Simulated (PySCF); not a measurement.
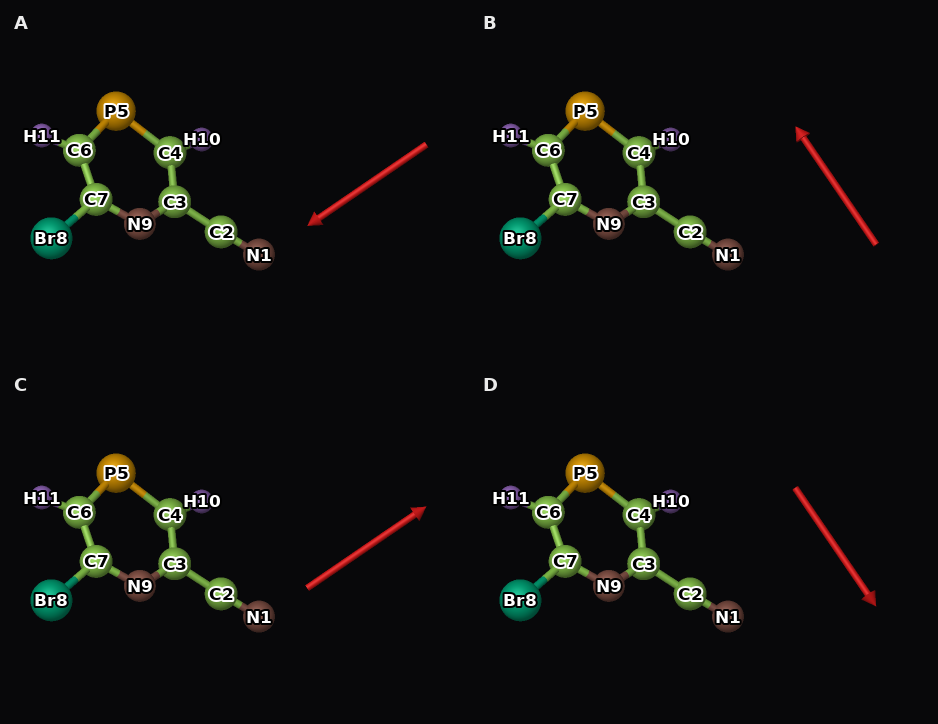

The same molecule four times, each with an arrow. The geometry was computed by an optimisation with GFN2-xTB. No frequency run is at hand to confirm it as a minimum. Properties computed with B3LYP/pcJ-1 (pcSseg-1 on Br), gas phase (PySCF 2.14.0).

Which arrow points along the dipole moment, from the negative to the positive end?

B. The dipole moment is 4.65 D; it points from the side of N1 to the side of H11 (the outermost atoms at the two ends).

The geometry is semi-empirical. Around Br, P such bond lengths and angles can be off by a tenth of an ångström or more and by several degrees, and values that hang on the shape move with them.

The PySCF run behind this (11 atoms in its input) took 2.5 min on one thread (processor not recorded).
